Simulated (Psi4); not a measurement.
## Run report: SF6, property calculation

SF6, computed with r2SCAN/6-311+G**, RKS (Psi4 1.11).

The geometry comes from this level: PBE0-D4/def2-TZVP.

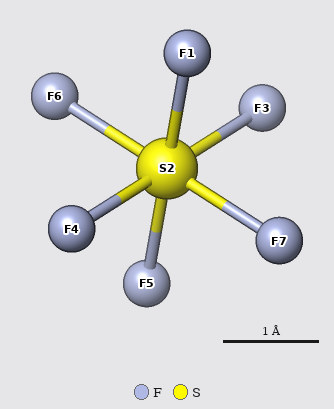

The input geometry (ball-and-stick view, seen at a tilt; atoms are numbered from 1 in the order of the input).

## Input (job.in)
```
memory 1.6 GB

molecule {
  0 1
  F     -0.566040    -1.308390     0.646140
  S      0.000000     0.000000     0.000000
  F      1.164640     0.012530     1.045590
  F     -1.164600    -0.012550    -1.045640
  F      0.565990     1.308430    -0.646120
  F     -0.879260     0.858880     0.969040
  F      0.879260    -0.858900    -0.969010
  symmetry c1
}

set basis 6-311+G**
set reference rks
set puream true
set scf_type df
set dft_radial_points 75
set dft_spherical_points 302

energy_value, wavefunction = energy("r2scan", return_wfn=True)
oeprop(wavefunction, "DIPOLE", "QUADRUPOLE", "MULLIKEN_CHARGES", "LOWDIN_CHARGES", title="R2SCAN")
```

Run as:
```bash
psi4 -i job.in -o job.out -n 1
```

## Output
```
Psi4 1.11 release

   => Loading Basis Set <=

    Name: 6-311+G**
    Role: ORBITAL
    Keyword: BASIS

         ---------------------------------------------------------
                                   SCF
                              RKS Reference
                        1 Threads,   1525 MiB Core
         ---------------------------------------------------------

  ==> Geometry <==

    Molecular point group: c1
    Full point group: C1

    Geometry (in Angstrom), charge = 0, multiplicity = 1:

       Center              X                  Y                   Z               Mass
    ------------   -----------------  -----------------  -----------------  -----------------
         F           -0.566038698405    -1.308390000000     0.646140000000    18.998403162730
         S            0.000001301595     0.000000000000     0.000000000000    31.972071174400
         F            1.164641301595     0.012530000000     1.045590000000    18.998403162730
         F           -1.164598698405    -0.012550000000    -1.045640000000    18.998403162730
         F            0.565991301595     1.308430000000    -0.646120000000    18.998403162730
         F           -0.879258698405     0.858880000000     0.969040000000    18.998403162730
         F            0.879261301595    -0.858900000000    -0.969010000000    18.998403162730

  Running in c1 symmetry.

  Rotational constants: A =      0.09055  B =      0.09055  C =      0.09055 [cm^-1]
  Rotational constants: A =   2714.62848  B =   2714.62510  C =   2714.61340 [MHz]
  Nuclear repulsion =  565.564093798421709

  Charge       = 0
  Multiplicity = 1
  Electrons    = 70
  Nalpha       = 35
  Nbeta        = 35

  ==> Algorithm <==

  SCF Algorithm Type is DF.
  DIIS enabled.
  MOM disabled.
  Fractional occupation disabled.
  Guess Type is SAD.
  Energy threshold   = 1.00e-06
  Density threshold  = 1.00e-06
  Integral threshold = 1.00e-12

  ==> Primary Basis <==

  Basis Set: 6-311+G**
    Blend: 6-311+G**
    Number of shells: 74
    Number of basis functions: 162
    Number of Cartesian functions: 169
    Spherical Harmonics?: true
    Max angular momentum: 2

  ==> DFT Potential <==

   => LibXC <=

    Version 7.1.2

   => Composite Functional: R2SCAN <=

    r2SCAN Meta-GGA XC Functional  (0.1021/acs.jpclett.0c02405)

    Deriv               =              1
    GGA                 =           TRUE
    Meta                =           TRUE

    Exchange Hybrid     =          FALSE
    MP2 Hybrid          =          FALSE

   => Exchange Functionals <=

    1.0000   XC_MGGA_X_R2SCAN

   => Correlation Functionals <=

    1.0000   XC_MGGA_C_R2SCAN

   => LibXC Density Thresholds  <==

    XC_MGGA_C_R2SCAN:  1.00E-15
    XC_MGGA_X_R2SCAN:  1.00E-11

   => Molecular Quadrature <=

    Radial Scheme          =       TREUTLER
    Pruning Scheme         =           NONE
    Nuclear Scheme         =       TREUTLER

    Blocking Scheme        =         OCTREE
    BS radius alpha        =              1
    Pruning alpha          =              1
    Radial Points          =             75
    Spherical Points       =            302
    Total Points           =         152427
    Total Blocks           =           1220
    Max Points             =            256
    Max Functions          =            150
    Weights Tolerance      =       1.00E-15

   => Loading Basis Set <=

    Name: (6-311+G** AUX)
    Role: JKFIT
    Keyword: DF_BASIS_SCF

  ==> Integral Setup <==

  DFHelper Memory: AOs need 0.153 GiB; user supplied 0.153 GiB.
  SCF_SUBTYPE=INCORE selected. In-core MEM_DF algorithm will be used.
  Using in-core AOs.

  ==> MemDFJK: Density-Fitted J/K Matrices <==

    J tasked:                   Yes
    K tasked:                    No
    wK tasked:                   No
    Memory [MiB]:               156
    Algorithm:                 Core
    Schwarz Cutoff:           1E-12
    Mask sparsity (%):       5.1593
    Fitting Condition:        1E-10

   => Auxiliary Basis Set <=

  Basis Set: (6-311+G** AUX)
    Blend: HEAVY-AUG-CC-PVTZ-JKFIT
    Number of shells: 222
    Number of basis functions: 770
    Number of Cartesian functions: 966
    Spherical Harmonics?: true
    Max angular momentum: 4

  Cached 50.0% of DFT collocation blocks in 0.641 [GiB].

  Minimum eigenvalue in the overlap matrix is 2.0488619205E-04.
  Reciprocal condition number of the overlap matrix is 2.2955291070E-05.
    Using symmetric orthogonalization.

  ==> Pre-Iterations <==

  SCF Guess: Superposition of Atomic Densities via on-the-fly atomic UHF (no occupation information).

   -------------------------
    Irrep   Nso     Nmo
   -------------------------
     A        162     162
   -------------------------
    Total     162     162
   -------------------------

  ==> Iterations <==

                           Total Energy        Delta E     RMS |[F,P]|

   @DF-RKS iter SAD:  -997.67914002614907   -9.97679e+02   0.00000e+00
   @DF-RKS iter   1:  -996.80652816684255    8.72612e-01   5.79813e-03 DIIS/ADIIS
   @DF-RKS iter   2:  -996.39413719967183    4.12391e-01   9.38557e-03 DIIS/ADIIS
   @DF-RKS iter   3:  -997.05093314694034   -6.56796e-01   5.16621e-04 DIIS/ADIIS
   @DF-RKS iter   4:  -997.05203370279708   -1.10056e-03   1.43583e-04 DIIS/ADIIS
   @DF-RKS iter   5:  -997.05220474530722   -1.71043e-04   2.51146e-05 DIIS
   @DF-RKS iter   6:  -997.05220876834949   -4.02304e-06   1.89207e-06 DIIS
   @DF-RKS iter   7:  -997.05220879423211   -2.58826e-08   5.52077e-07 DIIS
  Energy and wave function converged.

  ==> Post-Iterations <==

   Electrons on quadrature grid:
      Ntotal   =   70.0000498732 ; deviation = 4.987e-05

    Orbital Energies [Eh]
    ---------------------

    Doubly Occupied:

       1A    -88.968507     2A    -24.566282     3A    -24.566278
       4A    -24.566269     5A    -24.566257     6A    -24.566250
       7A    -24.566238     8A     -8.244881     9A     -6.190530
      10A     -6.190529    11A     -6.190528    12A     -1.400195
      13A     -1.272833    14A     -1.272828    15A     -1.272813
      16A     -1.219792    17A     -1.219781    18A     -0.799445
      19A     -0.654416    20A     -0.654414    21A     -0.654411
      22A     -0.538897    23A     -0.538890    24A     -0.538882
      25A     -0.516605    26A     -0.516596    27A     -0.451344
      28A     -0.451341    29A     -0.451336    30A     -0.445265
      31A     -0.445257    32A     -0.445254    33A     -0.405519
      34A     -0.405512    35A     -0.405509

    Virtual:

      36A     -0.107073    37A      0.045463    38A      0.052140
      39A      0.052143    40A      0.052147    41A      0.081010
      42A      0.081012    43A      0.081015    44A      0.215087
      45A      0.215090    46A      0.228397    47A      0.228408
      48A      0.228410    49A      0.259199    50A      0.259209
      51A      0.259215    52A      0.263379    53A      0.312570
      54A      0.312579    55A      0.312590    56A      0.312863
      57A      0.312875    58A      0.312891    59A      0.391532
      60A      0.414848    61A      0.414852    62A      0.414857
      63A      0.460166    64A      0.460203    65A      0.485503
      66A      0.485512    67A      0.485527    68A      0.508351
      69A      0.508358    70A      0.508362    71A      0.635754
      72A      0.635796    73A      0.635817    74A      0.917663
      75A      0.917669    76A      1.015929    77A      1.190240
      78A      1.190279    79A      1.190330    80A      1.222734
      81A      1.222749    82A      1.222773    83A      1.258403
      84A      1.258422    85A      1.258538    86A      1.308492
      87A      1.308529    88A      1.380847    89A      1.480786
      90A      1.480816    91A      1.480921    92A      1.567502
      93A      1.567554    94A      1.567636    95A      1.843914
      96A      1.843986    97A      1.844006    98A      1.909435
      99A      1.909478   100A      2.205570   101A      2.205627
     102A      2.205693   103A      2.642469   104A      3.646746
     105A      3.646768   106A      3.646778   107A      3.664634
     108A      3.664655   109A      3.664661   110A      3.689571
     111A      3.690058   112A      3.690067   113A      3.690971
     114A      3.694579   115A      3.694587   116A      3.694594
     117A      3.705032   118A      3.705090   119A      3.705187
     120A      3.773099   121A      3.773199   122A      3.821672
     123A      3.821681   124A      3.821686   125A      3.823979
     126A      3.823995   127A      3.824012   128A      4.119647
     129A      4.314596   130A      4.314637   131A      4.314675
     132A      4.319478   133A      4.319499   134A      6.170673
     135A      6.170706   136A      6.170782   137A      6.227742
     138A      6.227766   139A      6.227805   140A      6.269664
     141A      6.299049   142A      6.299081   143A      6.299143
     144A      6.415518   145A      6.415535   146A      6.435565
     147A      6.435621   148A      6.435729   149A      6.548407
     150A      6.548459   151A      6.548547   152A      8.029578
     153A     17.313389   154A     17.313390   155A     17.313394
     156A     66.829427   157A     66.829442   158A     66.933417
     159A     66.933432   160A     66.933441   161A     67.069165
     162A    189.290491

    Final Occupation by Irrep:
              A
    DOCC [    35 ]
    NA   [    35 ]
    NB   [    35 ]

  @DF-RKS Final Energy:  -997.05220879423211

   => Energetics <=

    Nuclear Repulsion Energy =            565.5640937984217089
    One-Electron Energy =               -2508.1356745124921872
    Two-Electron Energy =                1034.0514865548088892
    DFT Exchange-Correlation Energy =     -88.5321146349705401
    Empirical Dispersion Energy =           0.0000000000000000
    VV10 Nonlocal Energy =                  0.0000000000000000
    Total Energy =                       -997.0522087942321150

Computation Completed

Properties will be evaluated at   0.000000,   0.000000,   0.000000 [a0]

Properties computed using the SCF density matrix

 Multipole Moments:

 ------------------------------------------------------------------------------------
     Multipole            Electronic (a.u.)      Nuclear  (a.u.)        Total (a.u.)
 ------------------------------------------------------------------------------------

 L = 1.  Multiply by 2.5417464519 to convert [e a0] to [Debye]
 Dipole X            :          0.0000098            0.0000021            0.0000119
 Dipole Y            :         -0.0000089            0.0000000           -0.0000089
 Dipole Z            :          0.0000007            0.0000000            0.0000007
 Magnitude           :                                                    0.0000149

 ------------------------------------------------------------------------------------

	total time  =         13 seconds =       0.22 minutes

Properties will be evaluated at   0.000000,   0.000000,   0.000000 [a0]

Properties computed using the R2SCAN density matrix

 Multipole Moments:

 ------------------------------------------------------------------------------------
     Multipole            Electronic (a.u.)      Nuclear  (a.u.)        Total (a.u.)
 ------------------------------------------------------------------------------------

 L = 1.  Multiply by 2.5417464519 to convert [e a0] to [Debye]
 Dipole X            :          0.0000098            0.0000021            0.0000119
 Dipole Y            :         -0.0000089            0.0000000           -0.0000089
 Dipole Z            :          0.0000007            0.0000000            0.0000007
 Magnitude           :                                                    0.0000149

 L = 2.  Multiply by 1.3450342976 to convert [e a0^2] to [Debye ang]
 Quadrupole XX       :       -189.9183029          157.4718021          -32.4465009
 Quadrupole XY       :          0.0001579           -0.0002315           -0.0000736
 Quadrupole XZ       :         -0.0001423           -0.0000034           -0.0001457
 Quadrupole YY       :       -189.9165634          157.4702040          -32.4463594
 Quadrupole YZ       :          0.0003172           -0.0003252           -0.0000080
 Quadrupole ZZ       :       -189.9177150          157.4713703          -32.4463446
 Traceless XX        :         -0.0007758            0.0006766           -0.0000992
 Traceless YY        :          0.0009637           -0.0009214            0.0000422
 Traceless ZZ        :         -0.0001879            0.0002449            0.0000570

 ------------------------------------------------------------------------------------
  Mulliken Charges: (a.u.)
   Center  Symbol    Alpha    Beta     Spin     Total
       1     F     4.46267  4.46267  0.00000  0.07465
       2     S     8.22397  8.22397  0.00000 -0.44794
       3     F     4.46267  4.46267  0.00000  0.07467
       4     F     4.46267  4.46267  0.00000  0.07467
       5     F     4.46267  4.46267  0.00000  0.07465
       6     F     4.46268  4.46268  0.00000  0.07465
       7     F     4.46268  4.46268  0.00000  0.07465

   Total alpha = 35.00000, Total beta = 35.00000, Total charge = -0.00000

  Lowdin Charges: (a.u.)
   Center  Symbol    Alpha    Beta     Spin     Total
       1     F     4.64142  4.64142  0.00000 -0.28284
       2     S     7.15148  7.15148  0.00000  1.69703
       3     F     4.64142  4.64142  0.00000 -0.28284
       4     F     4.64142  4.64142  0.00000 -0.28284
       5     F     4.64142  4.64142  0.00000 -0.28284
       6     F     4.64142  4.64142  0.00000 -0.28284
       7     F     4.64142  4.64142  0.00000 -0.28283

  Total alpha = 35.00000, Total beta = 35.00000, Total charge = -0.00000

    Psi4 run time: 0:00:12.42
```

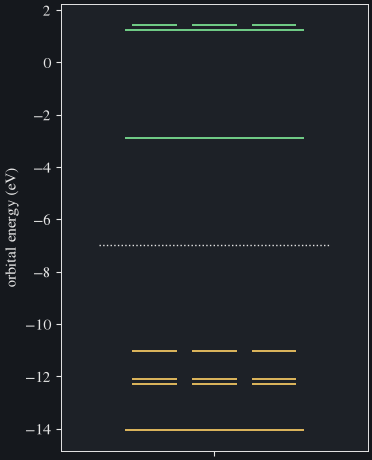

Orbital energies near the frontier; the dotted line parts filled from empty levels, and levels within 0.02 eV of each other stand side by side. Highest filled −11.03 eV, lowest empty −2.91 eV, 8.12 eV apart.

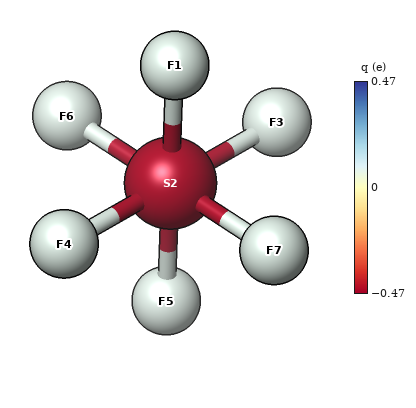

Mulliken charges, as the colour of each atom (ball-and-stick view, seen at a tilt; atoms are numbered from 1 in the order of the input). By element: F +0.07 and S −0.45 e.

## Key numbers

- outcome: converged
- total energy: −997.052209 hartree
- basis functions: 162
- HOMO: −11.03 eV
- LUMO: −2.91 eV
- dipole moment: 0.00 D
- hardware: 1 thread of Intel Xeon (Granite Rapids), 64 GiB of memory available, shared host
- wall time: 14 s
- peak memory: 1 GiB
